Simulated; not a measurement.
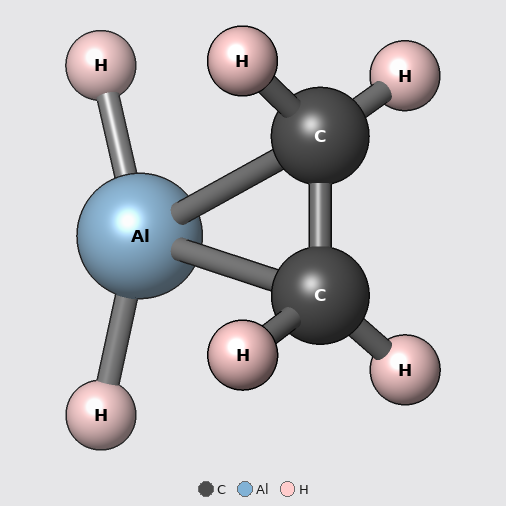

The species has charge +1 and is a spin singlet. The computed structure is the end point of a PBE0-D4/def2-TZVP optimisation. No frequency run is at hand to confirm it as a minimum. Method: RKS r2SCAN-D4/def2-TZVPP.

Predict the main results.

The species is C₂H₆Al⁺.
- dispersion correction: −2.4 kJ/mol

Timing: the r2SCAN-D4/def2-TZVPP run behind this (9 atoms in its input) took 4.2 s (wall time) on 2 threads of Arm Neoverse V1. The host was shared with other jobs. The program was a development build.
